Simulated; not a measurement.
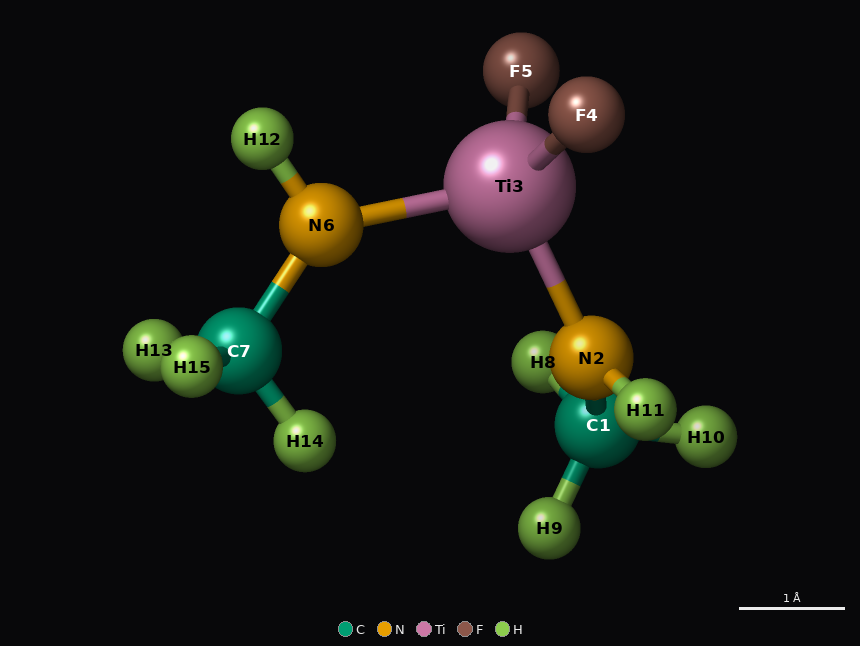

The view is orthographic, and the bar gives the scale. Charge 0, singlet. The computed structure is the end point of a PBE0-D4/def2-TZVP optimisation.

Reconstruct the coordinates (Å) as seen: x to the right, y up, z towards the viewer, origin at the mean of the atomic positions.

```xyz
15
C2H8F2N2Ti
C    1.44  -1.03  -1.32
N    1.37  -0.39  -0.03
Ti   0.59   1.26   0.37
F    1.33   1.94   1.83
F    0.70   2.36  -1.02
N   -1.22   0.89   0.68
C   -2.01  -0.32   0.74
H    0.91  -0.43  -2.06
H    0.97  -2.02  -1.31
H    2.47  -1.14  -1.67
H    1.89  -0.88   0.69
H   -1.78   1.71   0.86
H   -2.82  -0.31   0.00
H   -1.37  -1.18   0.53
H   -2.46  -0.47   1.73
```

Cost: the PBE0-D4/def2-TZVP relaxation behind this took 16 s of wall time on one NVIDIA H100 GPU, with 2 threads (processor not recorded). Shared GPU; development build.
